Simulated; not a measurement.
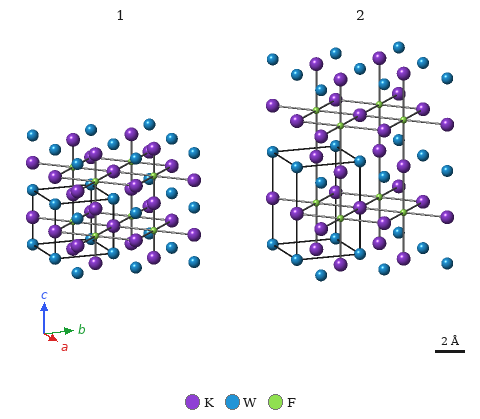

Two geometries of a crystal of K₂WF (a generated structure, set up in P4/mmm) (coarse preliminary run), drawn at one scale. One is the start of a relaxation, the other its converged end. A ball-and-stick model of the cell of the calculation, repeated 2 × 2 × 2 with one cell outlined, seen slightly off an axis.

All numbers below come from DFT PBE, scalar-relativistic, plane waves, PAW. (plane-wave cutoff 420 eV; k-point mesh 4 × 4 × 4; occupations gaussian; smearing width 0.1 eV; collinear spin; cell and atoms relaxed; force threshold 0.04 eV/Å; at most 70 steps)

Which geometry has the lower energy?

Structure 2 is the relaxed one. After 16 accepted moves (20 points after the start) the energy has fallen by 2072 meV per atom. All forces vanish by symmetry, so only the cell relaxes. The pressure goes from 39.90 to 0.00 GPa. The line search rejected the trial step at point 8 of the run. At 3 points the geometry stayed and the basis and grid were re-selected for the new cell (energy shift of 231 meV per atom at most each time). No atom moves by more than 0.005 Å relative to the cell. Cell: a = b 4.387 → 4.741 Å (+8.1 %), c 3.947 → 6.700 Å (+69.8 %). Volume +98.2 %. Among the contacts that change: K–W 1.973 → 3.350 Å, F–K 1.973 → 3.350 Å, F–K 3.102 → 3.352 Å, K–W 3.102 → 3.352 Å. The space group stays P4/mmm (No. 123). The run may lie on a higher electronic state than the lowest, so the end point isn't shown to be the ground-state structure.

The PBE cell relaxation behind this (4 atoms in its input) needed 2.2 min of wall time on one thread of AMD EPYC 7R32 (Zen 2), with a peak memory of 0.52 GiB. The command was `dft run input.yaml --threads 1 --pin off --max-ram 2560MiB --backend cpu --events-out ev --progress --plain --runs-dir out`. The host was shared with other jobs. The program was a development build.
